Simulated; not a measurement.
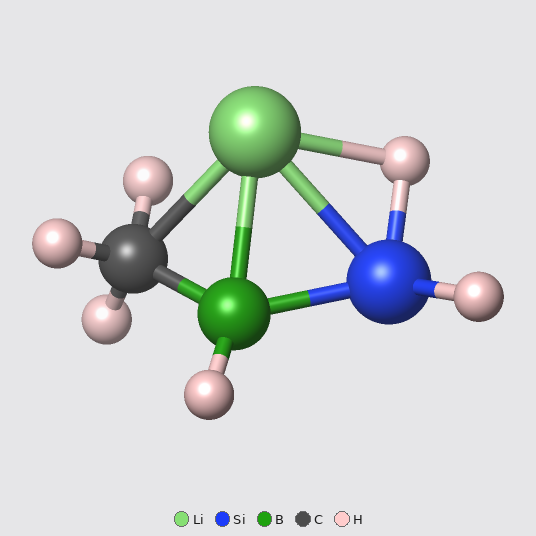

The geometry was computed by an optimisation with PBE-D4/def2-SVP. No frequency run is at hand to confirm it as a minimum. Method: RKS PBE-D4/def2-SVP.

What does the calculation give?

The species is CH6BLiSi.
- dipole moment: 5.25 D
- dispersion correction: −16.5 kJ/mol

Time and hardware: the run behind this (10 atoms in its input) took 31 s of wall time on 2 threads of Arm Neoverse V2. The host was shared with other jobs. The program was a development build.
